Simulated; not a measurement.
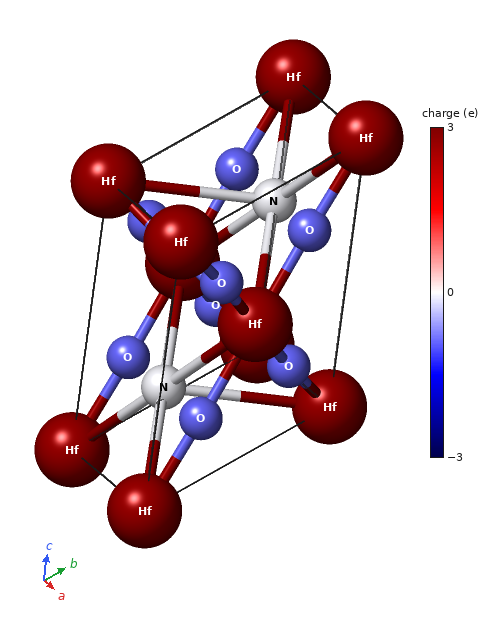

A ball-and-stick rendering, viewed slightly off an axis. The lines enclose the simulation cell; boundary atoms appear with their images. The atoms of this HfNO3 cell are coloured by their Bader charge.

Calculation details: unnamed code, DFT, PAW plane waves, PBE; 420 eV cutoff, a 7×7×7 grid in reciprocal space, Gaussian smearing of 0.017 eV, no spin polarisation. The pressure of the cell is 34 GPa.

What do the colours say about charge transfer?

Most positive: Hf; most negative: O. Charges: about Hf +2.7 e; N 0.0 e; O -0.9 e.

Note that this is a generated cell, made by putting these elements into a known structure type (the compound may or may not exist in this form), and that it hasn't been relaxed. It went into a calculation with the program.

At this level of theory the cell isn't at rest (compressed, at 34 GPa and force components up to 0.9 eV/Å), so its distances can differ from those at equilibrium, the more so the softer the solid.

The run behind this (10 atoms in its input) needed 65 s on one thread (processor not recorded). The program was a development build.
